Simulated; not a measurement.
C2H8OSn (SMILES C[CH2][SnH-][OH2+])

```yaml
atoms:
  - { symbol: C, position_ang: [-1.0425, -1.1445, -0.2281] }
  - { symbol: C, position_ang: [-0.0052, -0.2545, 0.4567] }
  - { symbol: O, position_ang: [1.9355, -0.5717, -1.9837] }
  - { symbol: Sn, position_ang: [0.8313, 1.3641, -0.8875] }
  - { symbol: H, position_ang: [-1.4591, -1.9204, 0.4395] }
  - { symbol: H, position_ang: [-0.6148, -1.6839, -1.0955] }
  - { symbol: H, position_ang: [-1.8927, -0.5592, -0.6180] }
  - { symbol: H, position_ang: [-0.4555, 0.2645, 1.3225] }
  - { symbol: H, position_ang: [0.8255, -0.8547, 0.8674] }
  - { symbol: H, position_ang: [2.3719, 1.4407, 0.0446] }
  - { symbol: H, position_ang: [2.4252, -0.9998, -1.2647] }
  - { symbol: H, position_ang: [1.2598, -1.2159, -2.2450] }
```

Geometry: B3LYP-D3(BJ)/def2-SVP; core potentials replace the inner electrons of Sn.

Level of theory: isolated molecule in a Gaussian basis; Kohn-Sham density functional theory, functional PBE0.

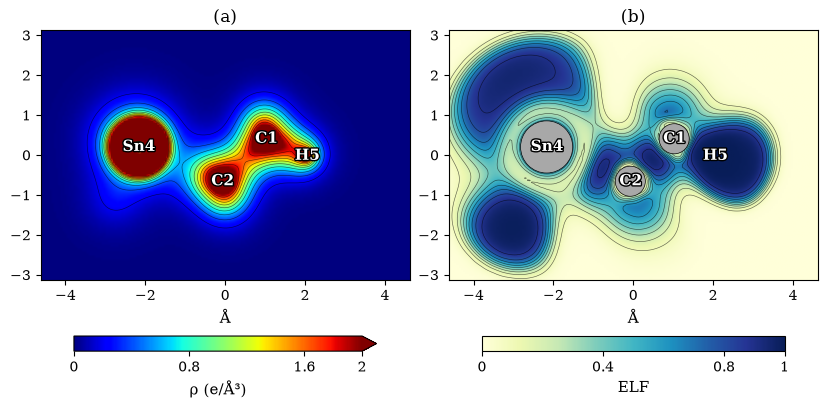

Figure 1. (a) electron density; (b) ELF on the plane of atoms C1, C2 and Sn4. Grey discs cover the atomic cores in the ELF map.

Q: What does the map show?

A:
- The section cuts through C, Sn and H sites.
- C–C (1.53 Å): ρ is about 1.6 e/Å³ halfway; the ELF peaks at about 0.95 between the atoms: a shared electron pair.
- C–Sn (2.26 Å): ρ is about 0.59 e/Å³ halfway; the ELF peaks at about 0.90 in the valence shell of C, 0.8 Å from its nucleus, and drops to about 0.20 between the two atoms.
- C–H (1.11 Å): the density is about 1.9 e/Å³ at the midpoint; the ELF climbs to about 1 towards the hydrogen, as it does in any bond to H: an ordinary covalent bond to hydrogen.

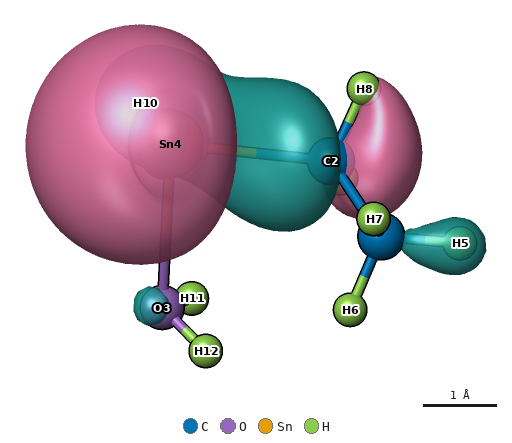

Figure 2. One frontier orbital at ±0.1 Å⁻³ᐟ² (teal and pink are the two phases), seen at a tilt.

Q: Which orbital is it: HOMO or LUMO?

A: The HOMO, at −5.67 eV. Its weight (Hirshfeld) is mainly on Sn4 (about 65 %), C2 (about 20 %) and H10 (about 10 %).

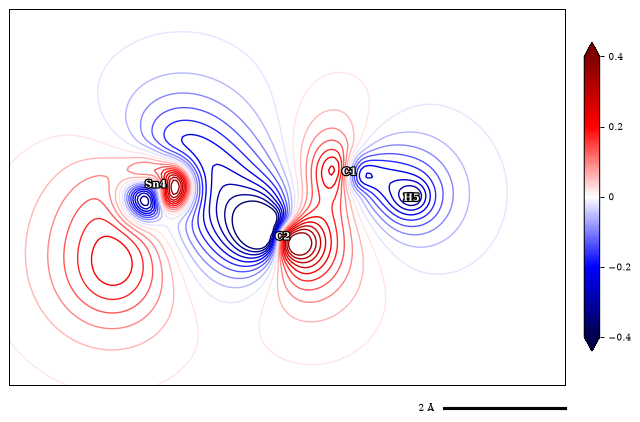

Figure 3. The HOMO−1 on the plane of atoms C2, C1 and H5 (values in Å⁻³ᐟ²; the overall sign is arbitrary).

Q: Describe this orbital and give its energy.

A: Its weight (Hirshfeld) is mainly on Sn4 (about 35 %), H10 (about 25 %) and C2 (about 20 %). Its energy is −7.04 eV.

The run behind this (12 atoms in its input) needed 11 s (wall time) on 2 threads of Arm Neoverse V1. Command: `dft run input.yaml --threads 2 --pin off --max-ram 4350MiB --events-out events.jsonl --progress --plain --runs-dir runs`. The host was shared with other jobs. The program was a development build.
